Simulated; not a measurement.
A series of calculations on AlH$_{3}$SCl$_{2}$

## 1. Relaxation

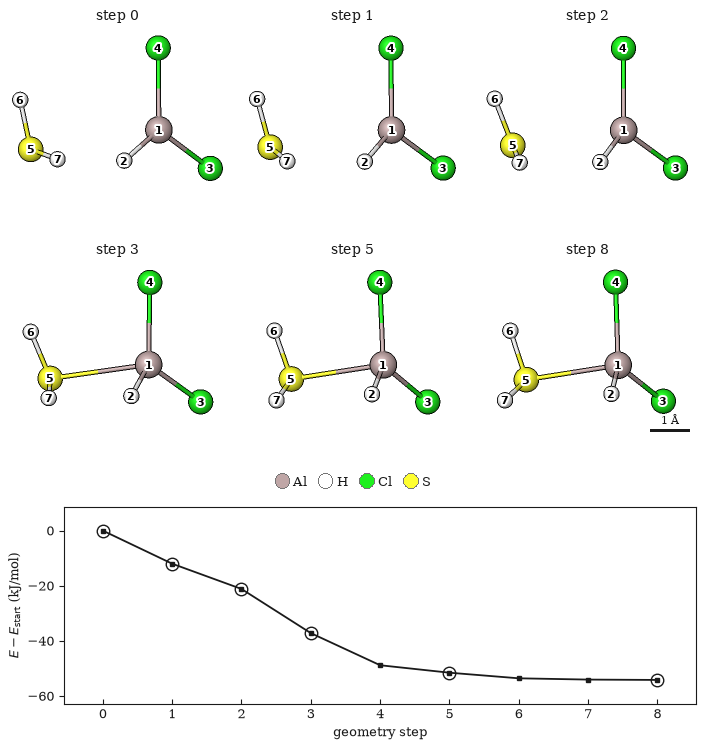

Frames of a relaxation of AlH₃SCl₂, marked on the history of the run. A ball-and-stick model, seen face on.

The run was meant to prepare an end point of a later path (reaction) calculation, from a guessed geometry; whether the relaxed structure still is that end point isn't judged here.

Theory: RKS r2SCAN-D4/def2-SVP.

The input:
```yaml
crystal:
  periodic: [false, false, false]
  atoms:
    - { symbol: Al, position_ang: [0.102451, 0.253255, -0.13641] }
    - { symbol: H, position_ang: [0.042038, 0.085835, 1.417671] }
    - { symbol: Cl, position_ang: [1.876959, 0.789641, -1.105763] }
    - { symbol: Cl, position_ang: [-1.665406, 0.088837, -1.258621] }
    - { symbol: S, position_ang: [0.225963, -2.98106, 1.053114] }
    - { symbol: H, position_ang: [-1.084406, -3.111678, 0.748202] }
    - { symbol: H, position_ang: [0.002002, -1.767831, 1.681308] }
basis:
  gaussian: { orbitals: def2-SVP }
hamiltonian:
  xc: r2scan
  dispersion: d4
relax:
  f_tol: 0.03
  max_steps: 50
```

Command:
```bash
dft run input.yaml --threads 2 --pin off --max-ram 3072MiB --backend cpu --events-out ev --progress --plain --runs-dir out
```

Question: What happens along the run?

Answer: The energy falls by 54.2 kJ/mol in 8 geometry steps. Largest force component: 0.78 eV/Å at the start, 0.023 eV/Å at the end. The atom that moves furthest after the best rigid fit is S5 (0.66 Å). By element the largest moves are S 0.66 Å, H 0.61 Å, Cl 0.48 Å, Al 0.28 Å. Some distances before and after: Al1–S5 3.448 → 2.568 Å, S5–H7 1.384 → 1.353 Å, Al1–Cl4 2.100 → 2.131 Å, Al1–Cl3 2.092 → 2.119 Å. New bonds form, among them: Al1–S5 (3.45 → 2.57 Å). Among the angles between lasting bonds that change: Cl3–Al1–Cl4 119.1° → 116.3°, H2–Al1–Cl3 121.4° → 119.0°. The run took 39 s on 2 threads of Arm Neoverse V1, on a shared host, peak memory 0.15 GiB. From step 0 to 1: H2 moves most (0.20 Å), energy −12.0 kJ/mol. From step 1 to 2: S5 moves most (0.20 Å), energy −9.17 kJ/mol. From step 2 to 3: S5 moves most (0.19 Å), energy −16.0 kJ/mol. From step 3 to 5: Cl and H atoms move most (0.23 Å), energy −14.4 kJ/mol. From step 5 to 8: H7 moves most (0.17 Å), energy −2.63 kJ/mol.

## 2. Relaxation

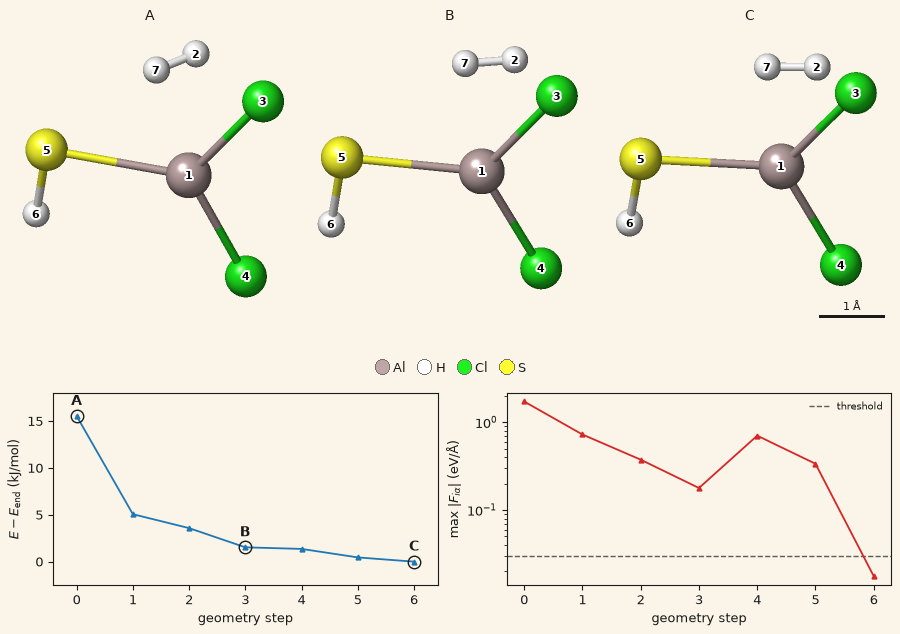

Frames of a relaxation of AlH₃SCl₂, marked on the history of the run. Style: ball-and-stick. Shown at a tilt.

The run was meant to prepare an end point of a later path (reaction) calculation, from a guessed geometry; whether the relaxed structure still is that end point isn't judged here.

The calculation used an electronic-structure code, RKS r2SCAN-D4/def2-SVP.

The input:
```yaml
crystal:
  periodic: [false, false, false]
  atoms:
    - { symbol: Al, position_ang: [0.116391, -0.70544, -0.495256] }
    - { symbol: H, position_ang: [-0.031635, -0.003086, 2.165467] }
    - { symbol: Cl, position_ang: [1.82329, 0.44257, -0.850427] }
    - { symbol: Cl, position_ang: [-1.767589, 0.023933, -1.040757] }
    - { symbol: S, position_ang: [0.335583, -2.754302, 0.365555] }
    - { symbol: H, position_ang: [-0.998423, -2.966133, 0.332121] }
    - { symbol: H, position_ang: [0.021983, -0.680542, 1.922797] }
basis:
  gaussian: { orbitals: def2-SVP }
hamiltonian:
  xc: r2scan
  dispersion: d4
relax:
  f_tol: 0.03
  max_steps: 50
```

Command:
```bash
dft run input.yaml --threads 2 --pin off --max-ram 3072MiB --backend cpu --events-out ev --progress --plain --runs-dir out
```

Describe the path.

After 6 geometry steps the energy has fallen by 15.5 kJ/mol. The largest force component goes from 1.7 to 0.018 eV/Å. H2 moves most after the best rigid fit: 0.45 Å. Largest moves by element: H 0.45 Å, Cl 0.27 Å, Al 0.23 Å, S 0.22 Å. Among the contacts that change: Al1–H2 2.756 → 2.303 Å, Al1–H7 2.420 → 2.253 Å, Al1–S5 2.233 → 2.177 Å, H2–H7 0.722 → 0.766 Å. From step 0 to 3: H2 moves most (0.32 Å), energy −14.0 kJ/mol. From step 3 to 6: H2 moves most (0.17 Å), energy −1.53 kJ/mol.

```
step  E − E(0), kJ/mol  largest force component, eV/Å
   0              0.00                         1.7259
   1            -10.48                         0.7262
   2            -11.96                         0.3750
   3            -14.01                         0.1783
   4            -14.18                         0.7042
   5            -15.09                         0.3366
   6            -15.54                         0.0176
```

Limits of the set-up: the start holds two separate molecules, 2.4 Å apart at their closest, whose relative position is a soft coordinate.

## 3. Path

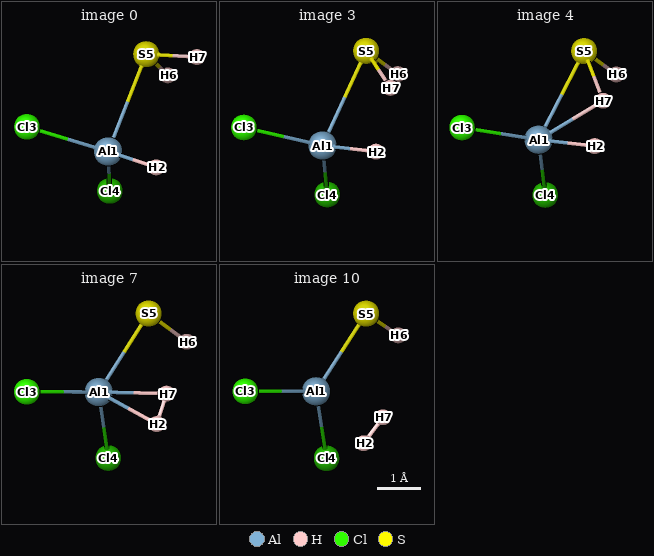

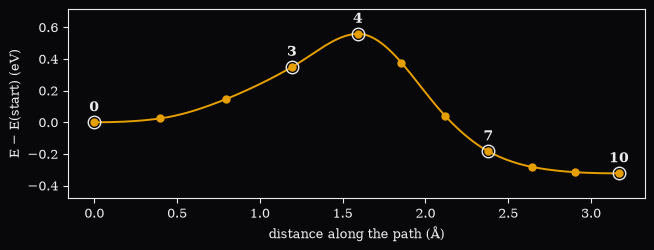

A search for the minimum-energy path of AlH$_{3}$SCl$_{2}$ by the nudged elastic band. Images are numbered from 0 (start) to 10 (end). Style: ball-and-stick. Shown from a free direction.

The calculation used an electronic-structure code, RKS r2SCAN-D4/def2-SVP. Run with 9 movable images; climbing image; force threshold 0.03 eV/Å; iteration limit 60; starting path through a guess of the saddle point.

Question: What happens along the path, and what is the barrier?

Answer: Breaking: Al1–H2 (1.58 → 1.68 at the top → 2.30 Å), S5–H7 (1.35 → 1.61 at the top → 2.99 Å). Forming: H2–H7 (2.99 → 1.18 at the top → 0.77 Å). The highest point, image 4, lies 0.56 eV above the start and 0.88 eV above the end; the end is at −0.32 eV relative to the start. The band converged in 9 iterations, with a climbing image at the top. At the top, the vibrational analysis gives one imaginary mode (832i cm⁻¹), as a transition state must have.

The run took 5.9 min on 2 threads of Arm Neoverse V1, with other jobs on the host, peak memory 0.15 GiB.
